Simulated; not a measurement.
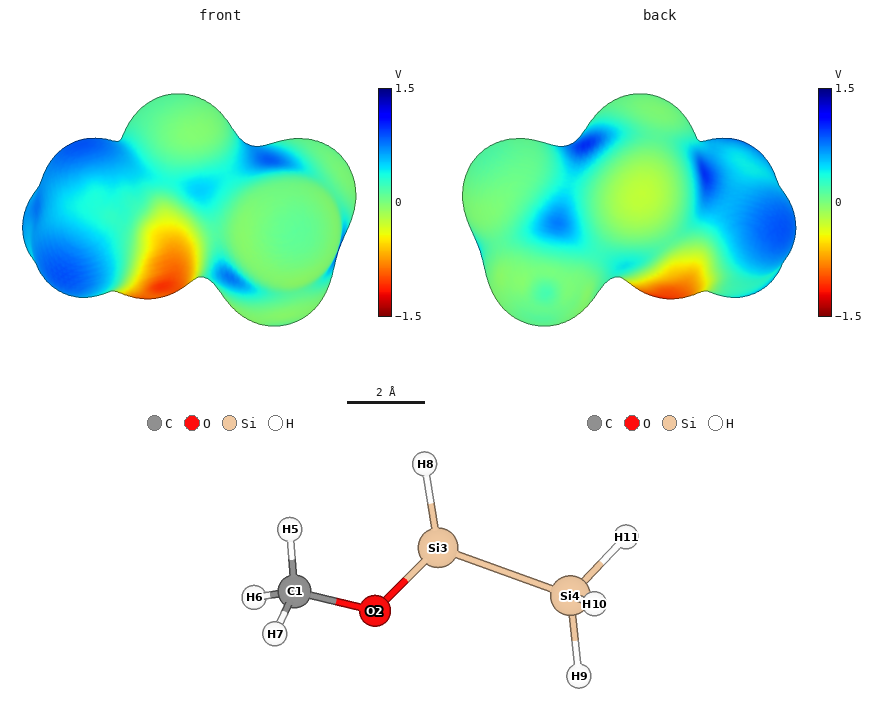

*CH7OSi2 (doublet). The molecular electrostatic potential painted on the density surface at 0.002 e/bohr³, seen from the front and from behind; the colour scale runs from red (negative) to blue (positive). The bare structure is drawn below in the same view.*

Geometry: PBE0-D4/def2-TZVP.

Method: UKS PBE0-D4/def2-TZVPP.

```xyz
11

C     0.4717    2.2024   -0.2212
O    -0.0320    0.9819    0.2708
Si   -0.4471   -0.3022   -0.6771
Si   -0.5392   -2.2134    0.6616
H     1.1817    2.0447   -1.0412
H    -0.3407    2.8435   -0.5784
H     0.9866    2.7138    0.5940
H     0.5354   -0.4031   -1.8078
H    -1.6044   -2.0501    1.6853
H     0.7447   -2.5154    1.3549
H    -0.8914   -3.3590   -0.2206
```

> Describe the electrostatic potential map.

The most negative region (about −1.0 V) lies over O2, the most positive (about +0.9 V) over Si3 and H7. O2 is a likely acceptor of a hydrogen bond.

Cost: the PBE0-D4/def2-TZVPP single point behind this (11 atoms in its input) took 7 s (wall time) on 2 threads of AMD EPYC 7R13. The command was `dft run in.yaml --threads 2 --pin off --events-out ev --progress --plain --max-ram 22528MiB --backend cpu`. The host was shared with other jobs. The program was a development build.
